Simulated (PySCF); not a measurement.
# C₃H₂F₃O₃S: a changed input and its effect

System: C₃H₂F₃O₃S, charge −1, SMILES O=S(=O)([O-])CC(F)=C(F)F.
Method of run 1: GIAO PBE0/pcSseg-1 NMR shielding, non-relativistic, gas phase (PySCF 2.14.0).

The geometry comes from this level: GFN2-xTB, MD frame at 250 fs, 400 K. Text and figures count atoms from 1; the logs count them from 0 in places.

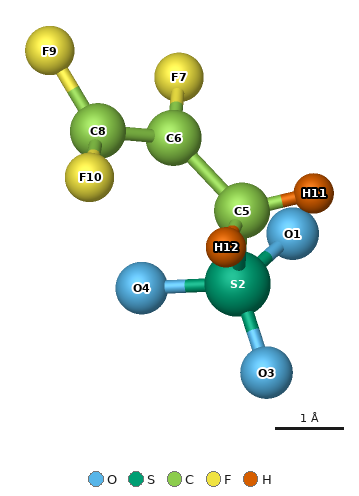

**Figure 1.** The input geometry (ball-and-stick view, seen at a tilt; atoms are numbered from 1 in the order of the input). Bond lengths as drawn: C–C 1.37 to 1.50 Å, C–F 1.35 to 1.40 Å, C–H 1.05 to 1.10 Å, C–S 1.92 Å and O–S 1.44 to 1.48 Å.

## Input file, run 1
```
{"job": {"kind": "nmr", "xc": "PBE0", "basis": "pcSseg-1", "pop": false}, "charge": -1, "multiplicity": 1}
O     -2.081700     1.549100     1.332600
S     -1.960600     0.538400     0.307600
O     -2.773500     0.680700    -0.871600
O     -2.111100    -0.846700     0.808600
C     -0.123200     0.705900    -0.222300
C      0.715200    -0.077100     0.738500
F      0.734600     0.245300     2.057000
C      1.402000    -1.213400     0.418800
F      2.330700    -1.678600     1.359800
F      1.644500    -1.548500    -0.871400
H     -0.056100     1.801100    -0.230300
H      0.047000     0.305500    -1.178100
```

The first line tells a small driver script what to run in PySCF; the rest is the geometry in Å.

Launched with:
```bash
OMP_NUM_THREADS=1 python <driver script> task.json out
```

Hardware: 1 CPU thread, shared host.

## Output (run 1)
```
coarse grid: 12640 points
cycle   1  E = -1037.4899941149  dE =  2.250e+00  |g| = 1.503e+00  |ddm| = 3.615e+00
cycle   2  E = -1034.9247116136  dE =  2.565e+00  |g| = 3.303e+00  |ddm| = 4.364e+00
cycle   3  E = -1037.7950215337  dE = -2.870e+00  |g| = 6.063e-01  |ddm| = 3.960e+00
cycle   4  E = -1037.8862046092  dE = -9.118e-02  |g| = 1.864e-01  |ddm| = 7.041e-01
cycle   5  E = -1037.8922552271  dE = -6.051e-03  |g| = 1.303e-01  |ddm| = 2.997e-01
cycle   6  E = -1037.8951701559  dE = -2.915e-03  |g| = 3.309e-02  |ddm| = 1.223e-01
cycle   7  E = -1037.8953641719  dE = -1.940e-04  |g| = 1.149e-02  |ddm| = 3.747e-02
cycle   8  E = -1037.8953890261  dE = -2.485e-05  |g| = 3.139e-03  |ddm| = 1.105e-02
cycle   9  E = -1037.8953904661  dE = -1.440e-06  |g| = 1.532e-03  |ddm| = 3.811e-03
final grid: 124552 points
cycle  10  E = -1038.0080419885  dE = -3.975e-05  |g| = 1.228e-02  |ddm| = 2.688e-02
cycle  11  E = -1038.0080010211  dE =  4.097e-05  |g| = 1.941e-02  |ddm| = 2.537e-02
cycle  12  E = -1038.0080708075  dE = -6.979e-05  |g| = 1.388e-03  |ddm| = 1.540e-02
cycle  13  E = -1038.0080711308  dE = -3.233e-07  |g| = 3.394e-04  |ddm| = 1.509e-03
cycle  14  E = -1038.0080711509  dE = -2.006e-08  |g| = 1.297e-04  |ddm| = 3.424e-04
cycle  15  E = -1038.0080711533  dE = -2.420e-09  |g| = 4.121e-05  |ddm| = 1.020e-04
cycle  16  E = -1038.0080711536  dE = -2.888e-10  |g| = 1.503e-05  |ddm| = 4.187e-05
converged SCF energy = -1038.0080711536

GIAO shielding tensors (ppm)
atom      isotropic    diamagn.    paramagn.     s11        s22        s33       span
  0 O       77.112     401.533    -324.421     20.299     66.700    144.336    124.037
  1 S      182.836    1048.597    -865.761     51.088    236.053    261.369    210.281
  2 O       81.544     400.541    -318.996     15.912     80.409    148.313    132.401
  3 O       73.399     403.717    -330.319     30.733     52.539    136.924    106.191
  4 C      126.316     257.003    -130.686    102.021    110.264    166.665     64.644
  5 C       26.244     251.498    -225.254    -25.450     26.356     77.827    103.278
  6 F      316.555     473.476    -156.921    242.078    299.144    408.443    166.365
  7 C        3.493     253.412    -249.918    -68.162     29.078     49.564    117.727
  8 F      277.578     470.867    -193.289    218.036    287.864    326.834    108.798
  9 F      299.647     475.637    -175.990    226.690    315.750    356.502    129.813
 10 H       27.980      31.810      -3.830     25.186     27.764     30.990      5.803
 11 H       29.352      35.320      -5.968     25.688     30.197     32.171      6.483
```

For run 2 the input was changed thus:
```diff
-O     -2.081700     1.549100     1.332600
-S     -1.960600     0.538400     0.307600
-O     -2.773500     0.680700    -0.871600
-O     -2.111100    -0.846700     0.808600
-C     -0.123200     0.705900    -0.222300
-C      0.715200    -0.077100     0.738500
-F      0.734600     0.245300     2.057000
-C      1.402000    -1.213400     0.418800
-F      2.330700    -1.678600     1.359800
-F      1.644500    -1.548500    -0.871400
-H     -0.056100     1.801100    -0.230300
-H      0.047000     0.305500    -1.178100
+O     -2.396000     0.282100     1.943500
+S     -2.012600    -0.533000     0.784800
+O     -2.895900    -0.344800    -0.394900
+O     -1.582100    -1.852800     1.215800
+C     -0.343200     0.043600    -0.017700
+C      0.989900    -0.399600     0.448700
+F      1.593800     0.347100     1.339400
+C      1.550200    -1.598400    -0.005700
+F      2.650900    -2.287600     0.349700
+F      0.948000    -2.134300    -1.095500
+H     -0.429700     1.109400    -0.148500
+H     -0.557600    -0.393300    -0.967200
```

Predict how the results change.

With the same method and basis, run 2 lies 1.5 kcal/mol lower. The HOMO goes from −2.27 to −2.48 eV. The LUMO goes from 2.79 to 3.34 eV. Of all shieldings, the largest change is that of O3, by −32.2 ppm. The number of SCF iterations is the same.

## Output (run 2)
```
coarse grid: 12640 points
cycle   1  E = -1037.5053759296  dE =  2.255e+00  |g| = 1.482e+00  |ddm| = 3.624e+00
cycle   2  E = -1035.0635658524  dE =  2.442e+00  |g| = 3.202e+00  |ddm| = 3.952e+00
cycle   3  E = -1037.7885340327  dE = -2.725e+00  |g| = 6.300e-01  |ddm| = 3.563e+00
cycle   4  E = -1037.8895367111  dE = -1.010e-01  |g| = 1.955e-01  |ddm| = 7.547e-01
cycle   5  E = -1037.8958895711  dE = -6.353e-03  |g| = 1.440e-01  |ddm| = 3.138e-01
cycle   6  E = -1037.8995309530  dE = -3.641e-03  |g| = 2.920e-02  |ddm| = 1.250e-01
cycle   7  E = -1037.8996855586  dE = -1.546e-04  |g| = 1.184e-02  |ddm| = 3.789e-02
cycle   8  E = -1037.8997115372  dE = -2.598e-05  |g| = 3.173e-03  |ddm| = 1.016e-02
cycle   9  E = -1037.8997130711  dE = -1.534e-06  |g| = 1.260e-03  |ddm| = 3.570e-03
final grid: 124552 points
cycle  10  E = -1038.0105134087  dE = -3.672e-05  |g| = 1.180e-02  |ddm| = 2.514e-02
cycle  11  E = -1038.0104740279  dE =  3.938e-05  |g| = 1.858e-02  |ddm| = 2.517e-02
cycle  12  E = -1038.0105399074  dE = -6.588e-05  |g| = 1.632e-03  |ddm| = 1.559e-02
cycle  13  E = -1038.0105404283  dE = -5.209e-07  |g| = 4.701e-04  |ddm| = 1.804e-03
cycle  14  E = -1038.0105404700  dE = -4.169e-08  |g| = 2.184e-04  |ddm| = 5.213e-04
cycle  15  E = -1038.0105404797  dE = -9.730e-09  |g| = 3.714e-05  |ddm| = 2.047e-04
cycle  16  E = -1038.0105404799  dE = -2.228e-10  |g| = 1.928e-05  |ddm| = 4.014e-05
converged SCF energy = -1038.0105404799

GIAO shielding tensors (ppm)
atom      isotropic    diamagn.    paramagn.     s11        s22        s33       span
  0 O       68.448     399.834    -331.386      6.285     59.571    139.489    133.204
  1 S      166.029    1048.681    -882.652     30.508    214.209    253.370    222.863
  2 O       49.370     402.831    -353.461    -48.059     46.071    150.097    198.156
  3 O       83.465     402.320    -318.856     60.460     72.274    117.659     57.199
  4 C      127.941     258.427    -130.485     99.205    118.689    165.929     66.724
  5 C       41.520     251.839    -210.319      0.942     43.280     80.337     79.395
  6 F      342.439     473.548    -131.109    267.666    333.612    426.039    158.373
  7 C       10.357     253.708    -243.350    -51.352     28.183     54.242    105.594
  8 F      281.020     471.123    -190.103    261.715    277.829    303.516     41.800
  9 F      289.247     477.532    -188.285    210.191    312.001    345.550    135.359
 10 H       29.116      34.460      -5.343     25.834     29.925     31.590      5.755
 11 H       28.808      36.325      -7.517     25.171     29.492     31.762      6.591
```

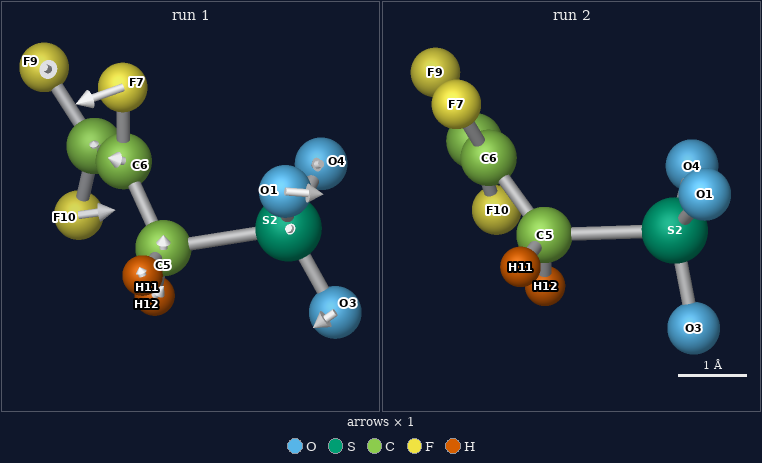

**Figure 2.** The two input geometries at one scale (ball-and-stick view, seen at a tilt). The white arrows on the first give the shifts of the atoms after the best rigid fit, at true length. The largest move after the best rigid fit is that of an F atom, 0.79 Å. By element the largest moves are F 0.79 Å, O 0.59 Å, C 0.29 Å, H 0.24 Å, S 0.14 Å. Among the contacts that change: C–F 1.402 → 1.346 Å, C–F 1.357 → 1.310 Å, O–S 1.439 → 1.486 Å, C–C 1.366 → 1.399 Å.

## The two runs side by side

```csv
quantity,run 1,run 2
outcome,converged,converged
total energy (hartree),−1038.008071,−1038.010540
HOMO (eV),−2.27,−2.48
LUMO (eV),2.79,3.34
shielding of O1 (ppm),77.1,68.4
shielding of S2 (ppm),182.8,166.0
shielding of O3 (ppm),81.5,49.4
shielding of O4 (ppm),73.4,83.5
shielding of C6 (ppm),26.2,41.5
shielding of F7 (ppm),316.6,342.4
shielding of F10 (ppm),299.6,289.2
SCF iterations,16,16
basis functions,187,187
wall time (shared host),51 s,39 s
```

Hardware used for the timed runs behind this: one thread of Arm Neoverse N1. The machines were shared with other jobs.
